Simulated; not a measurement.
```yaml
crystal:
  lattice:
    - [-7.74052, -0.00380, 0.00435]
    - [0.00055, -7.72305, -7.72190]
    - [3.86618, -3.85781, 3.85696]
  atoms:
    - { symbol: Co, position: [0.50097, 0.00000, 0.24401] }
    - { symbol: Co, position: [0.00097, 0.50000, 0.24401] }
    - { symbol: Ir, position: [0.62150, 0.12167, 0.00353] }
    - { symbol: Ir, position: [0.12150, 0.62167, 0.00353] }
    - { symbol: Ir, position: [0.74693, 0.00002, 0.75247] }
    - { symbol: Ir, position: [0.24693, 0.50002, 0.75247] }
    - { symbol: Ir, position: [0.62142, 0.87843, 0.00341] }
    - { symbol: Ir, position: [0.12142, 0.37843, 0.00341] }
    - { symbol: Ir, position: [0.99679, 0.25121, 0.24506] }
    - { symbol: Ir, position: [0.49679, 0.75121, 0.24506] }
    - { symbol: Ir, position: [0.99683, 0.74885, 0.24509] }
    - { symbol: Ir, position: [0.49683, 0.24885, 0.24509] }
    - { symbol: Ir, position: [0.75613, 0.50007, 0.75689] }
    - { symbol: Ir, position: [0.25613, 0.00007, 0.75689] }
    - { symbol: Pt, position: [0.74958, 0.25030, 0.75055] }
    - { symbol: Pt, position: [0.24958, 0.75030, 0.75055] }
    - { symbol: Pt, position: [0.86589, 0.12318, 0.49459] }
    - { symbol: Pt, position: [0.36589, 0.62318, 0.49459] }
    - { symbol: Pt, position: [0.87737, 0.37578, 0.49887] }
    - { symbol: Pt, position: [0.37737, 0.87578, 0.49887] }
    - { symbol: Pt, position: [0.99557, 0.00005, 0.24904] }
    - { symbol: Pt, position: [0.49557, 0.50005, 0.24904] }
    - { symbol: Pt, position: [0.86586, 0.87684, 0.49448] }
    - { symbol: Pt, position: [0.36586, 0.37684, 0.49448] }
    - { symbol: Pt, position: [0.62840, 0.37540, 0.00109] }
    - { symbol: Pt, position: [0.12840, 0.87540, 0.00109] }
    - { symbol: Pt, position: [0.74952, 0.74981, 0.75053] }
    - { symbol: Pt, position: [0.24952, 0.24981, 0.75053] }
    - { symbol: Pt, position: [0.62839, 0.62462, 0.00107] }
    - { symbol: Pt, position: [0.12839, 0.12462, 0.00107] }
    - { symbol: Pt, position: [0.87741, 0.62438, 0.49886] }
    - { symbol: Pt, position: [0.37741, 0.12438, 0.49886] }
```

Space group Cm (the run itself found P1); a generated structure, not necessarily the stable one; spin-polarised.

Theory: DFT PBEsol, scalar-relativistic, plane waves, PAW.

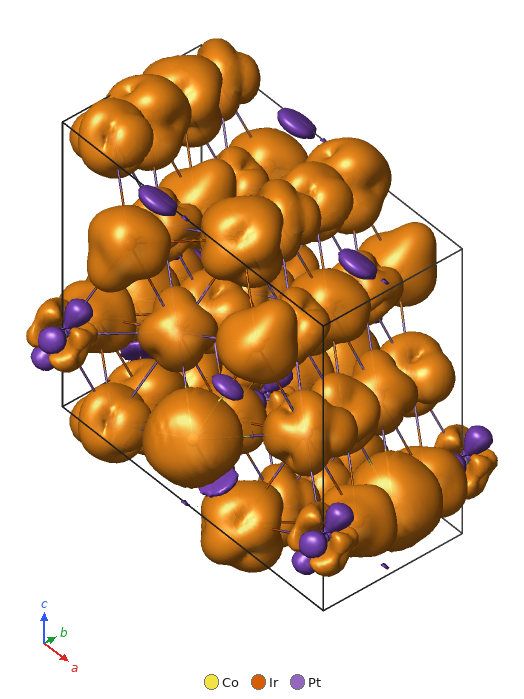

CoIr6Pt9. Isosurfaces of the spin density at +0.008 (orange) and −0.008 e/Å³ (purple), seen slightly off an axis. Sticks mark near contacts.

Question: Where is the spin, and how is it ordered?

Answer: The largest spin moments sit on Co: +1.8 μB (×2) in one cell of 32 atoms, with smaller moments on other sites: Ir (up to +0.12 μB) and Pt (up to +0.10 μB): parallel main moments, as they must be, since the calculation's own cell holds one magnetic site. The cell of the calculation (16 atoms) carries 2.9 μB of net spin moment.

The PBEsol single point behind this (16 atoms in its input) took 13 min of wall time on 4 threads of AMD EPYC 7R43 (Zen 3), with a peak memory of 5.1 GiB. The command was `dft run input.yaml --threads 4 --pin off --max-ram 9216MiB --backend cpu --events-out ev --progress --plain --runs-dir out`. The host was shared with other jobs. The program was a development build.
